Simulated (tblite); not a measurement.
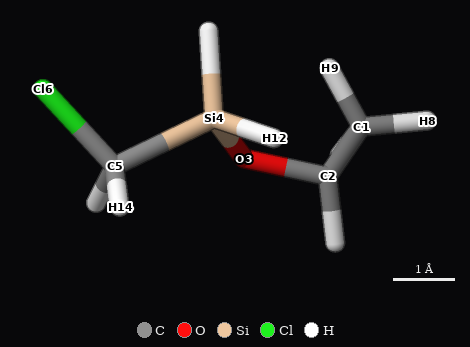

Figure 1. The structure as given in the input (stick view, seen at a tilt; atoms are numbered from 1 in the order of the input). Bond lengths as drawn: C–C 1.51 Å, C–Cl 1.76 Å, C–H 1.09 to 1.13 Å, C–O 1.42 Å, C–Si 1.87 Å, H–Si 1.46 to 1.47 Å and O–Si 1.72 Å.

**C₃H₈ClOSi: geometry relaxation (part 1 of 4)**

- system: C₃H₈ClOSi, multiplicity 2
- method: GFN2-xTB geometry optimisation, gas phase (tblite 0.8.0)

It belongs to a series of runs on one base structure; here: H removed from sp3 C.

## Input file
```
{"job": {"kind": "relax", "xc": "GFN2-xTB", "basis": "xTB"}, "charge": 0, "multiplicity": 2}
C     -2.549700     0.254000     0.051800
C     -1.391400    -0.592400    -0.424000
O     -0.316300    -0.237700     0.432500
Si     1.014900     0.393300    -0.450200
C      2.529300    -0.348800     0.362600
Cl     3.567300     0.975300     0.884700
H     -2.860900    -0.161400     1.034900
H     -3.367000     0.309300    -0.674800
H     -2.104000     1.248500     0.283600
H     -1.607400    -1.689300    -0.285300
H      0.950700     1.844000    -0.327300
H      0.899500    -0.023500    -1.858200
H      2.214700    -0.910300     1.275400
H      3.019600    -1.061600    -0.327800
```

The first line tells a small driver script what to run in tblite; the rest is the geometry in Å.

Hardware: 1 CPU thread, shared host.

Launched with:
```bash
OMP_NUM_THREADS=1 python <driver script> task.json out
```

## What the program printed
```
step      E/eV     max force
  0    -565.57673    3.017
  1    -565.87853    1.803
  2    -566.04637    1.221
  3    -566.10170    0.789
  4    -566.19551    0.910
  5    -566.24283    0.798
  6    -566.28676    0.529
  7    -566.31409    0.389
  8    -566.33984    0.378
  9    -566.35791    0.354
 10    -566.37435    0.328
 11    -566.38703    0.234
 12    -566.39740    0.270
 13    -566.40533    0.208
 14    -566.41093    0.215
 15    -566.41459    0.161
 16    -566.41755    0.133
 17    -566.42020    0.140
 18    -566.42207    0.092
 19    -566.42355    0.095
 20    -566.42527    0.114
 21    -566.42758    0.149
 22    -566.43024    0.156
 23    -566.43284    0.139
 24    -566.43541    0.146
 25    -566.43832    0.153
 26    -566.44121    0.155
 27    -566.44360    0.124
 28    -566.44570    0.147
 29    -566.44885    0.152
 30    -566.45402    0.228
 31    -566.46286    0.337
 32    -566.47338    0.345
 33    -566.48569    0.231
 34    -566.49394    0.363
 35    -566.49564    0.352
 36    -566.50308    0.215
 37    -566.50579    0.124
 38    -566.50755    0.175
 39    -566.50896    0.112
 40    -566.51025    0.105
 41    -566.51163    0.095
 42    -566.51288    0.074
 43    -566.51393    0.081
 44    -566.51483    0.072
 45    -566.51553    0.064
 46    -566.51608    0.057
 47    -566.51665    0.060
 48    -566.51733    0.077
 49    -566.51815    0.097
 50    -566.51912    0.085
 51    -566.52026    0.102
 52    -566.52163    0.098
 53    -566.52319    0.140
 54    -566.52484    0.139
 55    -566.52643    0.086
 56    -566.52794    0.115
 57    -566.52958    0.112
 58    -566.53129    0.144
 59    -566.53310    0.118
 60    -566.53518    0.132
 61    -566.53832    0.163
 62    -566.54234    0.224
 63    -566.54814    0.395
 64    -566.55337    0.342
 65    -566.56087    0.177
 66    -566.56464    0.158
 67    -566.56769    0.142
 68    -566.56952    0.100
 69    -566.57153    0.091
 70    -566.57330    0.127
 71    -566.57513    0.172
 72    -566.57662    0.117
 73    -566.57802    0.082
 74    -566.57899    0.067
 75    -566.57951    0.054
 76    -566.57985    0.047
 77    -566.58024    0.070
 78    -566.58073    0.060
 79    -566.58126    0.057
 80    -566.58176    0.060
 81    -566.58226    0.063
 82    -566.58290    0.072
 83    -566.58393    0.092
 84    -566.58520    0.094
 85    -566.58620    0.074
 86    -566.58662    0.061
 87    -566.58685    0.047
 88    -566.58697    0.029
 89    -566.58728    0.045
 90    -566.58770    0.065
 91    -566.58847    0.090
 92    -566.58917    0.086
 93    -566.58972    0.062
 94    -566.59013    0.051
 95    -566.59053    0.058
 96    -566.59109    0.073
 97    -566.59168    0.065
 98    -566.59217    0.056
 99    -566.59261    0.055
100    -566.59310    0.066
101    -566.59383    0.094
102    -566.59491    0.108
103    -566.59622    0.109
104    -566.59747    0.084
105    -566.59837    0.097
106    -566.59914    0.087
107    -566.59965    0.085
108    -566.60024    0.041
109    -566.60067    0.039
110    -566.60107    0.034
111    -566.60131    0.026
112    -566.60152    0.028
113    -566.60167    0.044
114    -566.60178    0.033
115    -566.60193    0.034
116    -566.60218    0.046
117    -566.60245    0.056
118    -566.60287    0.066
119    -566.60362    0.070
120    -566.60470    0.081
121    -566.60557    0.067
122    -566.60629    0.079
123    -566.60664    0.067
124    -566.60711    0.028
125    -566.60727    0.026
126    -566.60738    0.015
127    -566.60745    0.016
128    -566.60750    0.019
129    -566.60754    0.019
130    -566.60760    0.014
131    -566.60765    0.019
132    -566.60770    0.015
133    -566.60772    0.016
134    -566.60774    0.015
135    -566.60777    0.015
136    -566.60782    0.015
137    -566.60787    0.014
138    -566.60791    0.013
139    -566.60794    0.009
```

## Trajectory as extended XYZ (Å, eV, eV/Å), 57 of the 140 frames kept, from step=0 to step=139
```
14
Properties=species:S:1:pos:R:3:forces:R:3 step=0 energy=-565.57673
C    -2.5497    0.2540    0.0518    0.5820   0.3880  -0.0700
C    -1.3914   -0.5924   -0.4240   -0.5390  -0.4820   2.9290
O    -0.3163   -0.2377    0.4325    1.1640  -0.1280  -2.5360
Si    1.0149    0.3933   -0.4502   -1.9050  -0.2080   0.3520
C     2.5293   -0.3488    0.3626   -0.3200  -1.0960   0.5340
Cl    3.5673    0.9753    0.8847    0.4780  -0.1040  -0.0400
H    -2.8609   -0.1614    1.0349   -0.2350   0.2020  -0.6520
H    -3.3670    0.3093   -0.6748    0.1840   0.0070   0.4370
H    -2.1040    1.2485    0.2836   -0.6740  -0.4660  -0.3950
H    -1.6074   -1.6893   -0.2853    0.4830   0.9040  -0.7740
H     0.9507    1.8440   -0.3273    0.0390   0.0200   0.0090
H     0.8995   -0.0235   -1.8582    0.0680   0.0380   0.2130
H     2.2147   -0.9103    1.2754    0.4450   0.3380  -0.5720
H     3.0196   -1.0616   -0.3278    0.2310   0.5880   0.5660
14
Properties=species:S:1:pos:R:3:forces:R:3 step=2 energy=-566.04637
C    -2.5374    0.2620    0.0552   -0.2550   0.0520   0.3280
C    -1.4135   -0.6055   -0.3222   -0.2000  -0.0520   0.4200
O    -0.2743   -0.2495    0.3447   -0.1840  -0.7110  -0.0600
Si    0.9631    0.3884   -0.4426    0.9180   0.5010  -0.6310
C     2.5104   -0.3715    0.3724   -0.2600   0.3870  -0.1550
Cl    3.5842    0.9658    0.8813    0.1150  -0.3210  -0.1190
H    -2.8752   -0.1506    1.0104   -0.5800   0.2110   0.0710
H    -3.3574    0.3087   -0.6575    0.1070  -0.0790   0.0710
H    -2.1277    1.2400    0.2682   -0.1700   0.3400  -0.1560
H    -1.5898   -1.6646   -0.3140    0.1010  -0.3440  -0.2980
H     0.9519    1.8441   -0.3267   -0.0110  -0.0070   0.0240
H     0.9023   -0.0214   -1.8495    0.0680   0.0600   0.0230
H     2.2304   -0.9053    1.2654    0.1060  -0.2160   0.3110
H     3.0323   -1.0411   -0.3073    0.2450   0.1800   0.1730
14
Properties=species:S:1:pos:R:3:forces:R:3 step=5 energy=-566.24283
C    -2.5573    0.2766    0.0971    0.0300  -0.1070   0.1140
C    -1.4492   -0.6336   -0.2164    0.2350  -0.2400  -0.2310
O    -0.2284   -0.3252    0.2693    0.2300   0.0040  -0.0330
Si    1.0003    0.4242   -0.4894   -0.2300  -0.2520   0.2080
C     2.4849   -0.3571    0.3771    0.4610  -0.1420   0.2470
Cl    3.6135    0.9263    0.8672    0.1850   0.1290   0.0920
H    -2.9680   -0.1138    1.0197   -0.5580   0.3270   0.4670
H    -3.3441    0.2970   -0.6458   -0.0480  -0.1140  -0.2020
H    -2.1643    1.2764    0.2421   -0.0490   0.0730   0.0940
H    -1.5732   -1.6904   -0.3717   -0.2600  -0.0730  -0.0950
H     0.9513    1.8571   -0.3225   -0.0120   0.2990   0.0260
H     0.9157   -0.0137   -1.8590    0.1680   0.0460  -0.5280
H     2.2517   -0.9190    1.2835   -0.1070   0.1080  -0.0950
H     3.0662   -1.0053   -0.2734   -0.0450  -0.0580  -0.0630
14
Properties=species:S:1:pos:R:3:forces:R:3 step=7 energy=-566.31409
C    -2.5669    0.2752    0.1264    0.0470  -0.2030  -0.0260
C    -1.4532   -0.6603   -0.1757   -0.0790   0.0220   0.0080
O    -0.1994   -0.3676    0.2314   -0.0670   0.0710  -0.0280
Si    1.0134    0.4298   -0.5052   -0.1540  -0.1850   0.0940
C     2.4989   -0.3539    0.3912    0.1880   0.0080  -0.0230
Cl    3.6412    0.9148    0.8668    0.2020   0.2390   0.1820
H    -3.0500   -0.0714    1.0512   -0.0680   0.3830  -0.0180
H    -3.3374    0.2827   -0.6509    0.1800  -0.1480   0.0240
H    -2.1866    1.2971    0.2354   -0.0580  -0.3540   0.1480
H    -1.5823   -1.7082   -0.4068   -0.2730   0.1700   0.0090
H     0.9503    1.8793   -0.3191   -0.0060  -0.0970  -0.0270
H     0.9346   -0.0049   -1.8955    0.2220   0.1870  -0.1670
H     2.2553   -0.9205    1.2898   -0.0990   0.1200  -0.0430
H     3.0816   -0.9927   -0.2613   -0.0350  -0.2130  -0.1350
14
Properties=species:S:1:pos:R:3:forces:R:3 step=10 energy=-566.37435
C    -2.5735    0.2548    0.1442   -0.0990   0.0720   0.0130
C    -1.4637   -0.6739   -0.1573   -0.0960  -0.0230   0.2230
O    -0.1963   -0.3874    0.2137   -0.1700  -0.0180  -0.0530
Si    1.0159    0.4153   -0.5097    0.1670   0.0430  -0.1360
C     2.5304   -0.3467    0.3935   -0.1230   0.1120  -0.1670
Cl    3.6787    0.9315    0.8877   -0.0590  -0.1280   0.0010
H    -3.1081   -0.0019    1.0723    0.1180  -0.0300  -0.1020
H    -3.3147    0.2530   -0.6556   -0.0010  -0.1170  -0.0300
H    -2.2016    1.2708    0.2509    0.1320  -0.0090   0.0370
H    -1.6250   -1.7050   -0.4257   -0.1120   0.0450   0.0030
H     0.9482    1.8758   -0.3207   -0.0250  -0.2890  -0.0280
H     0.9763    0.0270   -1.9351    0.1700   0.1970   0.1990
H     2.2468   -0.9040    1.2875    0.0760   0.1310  -0.0450
H     3.0860   -1.0098   -0.2679    0.0220   0.0140   0.0850
14
Properties=species:S:1:pos:R:3:forces:R:3 step=12 energy=-566.39740
C    -2.5831    0.2520    0.1548    0.0200   0.0970  -0.0410
C    -1.4800   -0.6854   -0.1197    0.0820  -0.1530   0.1630
O    -0.1985   -0.4002    0.1905   -0.0440   0.0690  -0.0710
Si    1.0235    0.4107   -0.5210   -0.0670  -0.1010   0.0670
C     2.5343   -0.3370    0.3841    0.0190  -0.0130   0.0020
Cl    3.6946    0.9278    0.8966   -0.1150  -0.1260  -0.0740
H    -3.1322    0.0306    1.0738    0.0000  -0.1800   0.0920
H    -3.3030    0.2299   -0.6583   -0.1280  -0.0290  -0.1080
H    -2.2020    1.2589    0.2585    0.1710   0.2060  -0.0320
H    -1.6517   -1.6991   -0.4391   -0.0780   0.0020   0.0070
H     0.9452    1.8545   -0.3231   -0.0430  -0.0110   0.0270
H     1.0099    0.0571   -1.9402    0.1400   0.0820  -0.0440
H     2.2503   -0.8863    1.2828    0.0260   0.1000  -0.0400
H     3.0922   -1.0139   -0.2620    0.0170   0.0560   0.0530
14
Properties=species:S:1:pos:R:3:forces:R:3 step=15 energy=-566.41459
C    -2.5888    0.2589    0.1616    0.0370  -0.0100   0.0050
C    -1.4929   -0.7087   -0.0624   -0.0510  -0.0180   0.0510
O    -0.2029   -0.4094    0.1604   -0.0220  -0.0220   0.0470
Si    1.0235    0.4008   -0.5268   -0.0420   0.0270  -0.0190
C     2.5363   -0.3312    0.3770    0.0140  -0.0770   0.0430
Cl    3.6990    0.9140    0.8950    0.0030   0.1040  -0.0500
H    -3.1525    0.0414    1.0782    0.0520  -0.0370  -0.0430
H    -3.3015    0.2101   -0.6657    0.0400   0.0810   0.0550
H    -2.1894    1.2670    0.2575    0.0090  -0.0340  -0.0760
H    -1.6795   -1.6947   -0.4521   -0.0360  -0.0210   0.0240
H     0.9375    1.8384   -0.3205   -0.0540   0.0930   0.0660
H     1.0535    0.0899   -1.9513    0.1040   0.0100  -0.1220
H     2.2550   -0.8654    1.2794   -0.0680  -0.0500   0.0810
H     3.1019   -1.0115   -0.2524    0.0140  -0.0470  -0.0620
14
Properties=species:S:1:pos:R:3:forces:R:3 step=17 energy=-566.42020
C    -2.5872    0.2613    0.1629   -0.0060  -0.0370   0.0250
C    -1.4985   -0.7186   -0.0415   -0.0140   0.0190  -0.0170
O    -0.2072   -0.4118    0.1558    0.0050  -0.0570   0.0190
Si    1.0194    0.3984   -0.5287    0.0640   0.0820  -0.0940
C     2.5381   -0.3357    0.3781   -0.0770  -0.0070  -0.0220
Cl    3.6978    0.9168    0.8891   -0.0110   0.0790  -0.0500
H    -3.1525    0.0383    1.0773    0.0370   0.0570  -0.0450
H    -3.3000    0.2110   -0.6652    0.0650   0.0770   0.0550
H    -2.1818    1.2692    0.2508   -0.0240  -0.0960  -0.0380
H    -1.6916   -1.6950   -0.4527   -0.0080  -0.0230   0.0350
H     0.9301    1.8406   -0.3141   -0.0510  -0.0230   0.0470
H     1.0761    0.1012   -1.9642    0.0620   0.0280   0.0410
H     2.2511   -0.8620    1.2842   -0.0210  -0.0610   0.0430
H     3.1055   -1.0142   -0.2539   -0.0220  -0.0390   0.0010
14
Properties=species:S:1:pos:R:3:forces:R:3 step=20 energy=-566.42527
C    -2.5844    0.2588    0.1655    0.0320  -0.0040  -0.0120
C    -1.5009   -0.7261   -0.0291    0.0690  -0.0120  -0.0640
O    -0.2069   -0.4183    0.1514    0.0590  -0.0110  -0.0880
Si    1.0194    0.4019   -0.5362   -0.0240  -0.0400   0.0650
C     2.5326   -0.3404    0.3780   -0.0140   0.0280   0.0070
Cl    3.6929    0.9269    0.8771   -0.0860  -0.0400  -0.0630
H    -3.1504    0.0430    1.0755   -0.0340   0.0440   0.0670
H    -3.2933    0.2203   -0.6614   -0.0230  -0.0010  -0.0530
H    -2.1765    1.2620    0.2423    0.0510   0.0370   0.0320
H    -1.7026   -1.6982   -0.4477    0.0260  -0.0290   0.0440
H     0.9172    1.8404   -0.3027   -0.0440  -0.0290   0.0290
H     1.1026    0.1140   -1.9712    0.0250   0.0270   0.0340
H     2.2461   -0.8646    1.2898    0.0250   0.0200  -0.0600
H     3.1036   -1.0204   -0.2534   -0.0630   0.0110   0.0630
14
Properties=species:S:1:pos:R:3:forces:R:3 step=22 energy=-566.43024
C    -2.5787    0.2552    0.1674    0.0290   0.0700  -0.0210
C    -1.4979   -0.7344   -0.0217   -0.0190  -0.0020  -0.0740
O    -0.2022   -0.4282    0.1377    0.0170  -0.0440  -0.0950
Si    1.0198    0.4038   -0.5406   -0.0800  -0.0680   0.1150
C     2.5226   -0.3417    0.3767    0.0600  -0.0030   0.0420
Cl    3.6782    0.9351    0.8568   -0.0480  -0.0360  -0.0290
H    -3.1496    0.0547    1.0782   -0.0130   0.0090   0.0410
H    -3.2863    0.2307   -0.6616   -0.0230  -0.0720  -0.0510
H    -2.1651    1.2550    0.2365    0.0950   0.1010   0.0670
H    -1.7126   -1.7048   -0.4368    0.0590  -0.0630   0.0410
H     0.8974    1.8341   -0.2866   -0.0330   0.0320   0.0240
H     1.1361    0.1329   -1.9726   -0.0040   0.0170  -0.0400
H     2.2432   -0.8657    1.2904   -0.0010   0.0600  -0.0250
H     3.0945   -1.0272   -0.2460   -0.0380   0.0010   0.0050
14
Properties=species:S:1:pos:R:3:forces:R:3 step=25 energy=-566.43832
C    -2.5653    0.2604    0.1653    0.0010   0.0560  -0.0040
C    -1.4967   -0.7438   -0.0287   -0.1450   0.0220  -0.0440
O    -0.1990   -0.4516    0.1094   -0.0310  -0.1300  -0.0110
Si    1.0134    0.4023   -0.5368    0.0130   0.0600  -0.0770
C     2.5101   -0.3449    0.3773   -0.0270  -0.0270  -0.0210
Cl    3.6466    0.9474    0.8193    0.1180   0.0520   0.0480
H    -3.1387    0.0704    1.0824    0.0600   0.0120  -0.0880
H    -3.2769    0.2411   -0.6657    0.0510  -0.0270   0.0600
H    -2.1310    1.2548    0.2366    0.0210   0.0040   0.0210
H    -1.7186   -1.7261   -0.4074   -0.0050  -0.0770   0.0310
H     0.8596    1.8262   -0.2561   -0.0090   0.0090   0.0110
H     1.1860    0.1650   -1.9737   -0.0610   0.0390   0.0220
H     2.2366   -0.8608    1.2924   -0.0280   0.0380   0.1240
H     3.0733   -1.0409   -0.2366    0.0420  -0.0310  -0.0730
14
Properties=species:S:1:pos:R:3:forces:R:3 step=27 energy=-566.44360
C    -2.5559    0.2696    0.1626    0.0410  -0.0480  -0.0140
C    -1.5032   -0.7482   -0.0434   -0.0130  -0.0380  -0.0170
O    -0.2002   -0.4766    0.0889    0.0370  -0.0600  -0.0200
Si    1.0068    0.4030   -0.5350    0.0140   0.0380  -0.0690
C     2.5032   -0.3490    0.3779   -0.0520   0.0110  -0.0210
Cl    3.6345    0.9580    0.7996    0.1150  -0.0160   0.0380
H    -3.1270    0.0815    1.0801    0.0390   0.0030  -0.0470
H    -3.2685    0.2437   -0.6658    0.0150   0.0830   0.0440
H    -2.1057    1.2576    0.2413   -0.0310  -0.0460  -0.0500
H    -1.7204   -1.7461   -0.3841   -0.1170  -0.0170   0.0390
H     0.8350    1.8232   -0.2362   -0.0020  -0.0320   0.0030
H     1.2093    0.1872   -1.9732   -0.0910   0.0520   0.0440
H     2.2303   -0.8528    1.3015    0.0120   0.0490   0.0760
H     3.0611   -1.0517   -0.2364    0.0310   0.0200  -0.0050
```

Timing: the GFN2-xTB geometry optimisation behind this (14 atoms in its input) took 0.71 s (wall time) on one thread of Arm Neoverse V2, with a peak memory of 0.18 GiB. The machine was shared with other jobs.
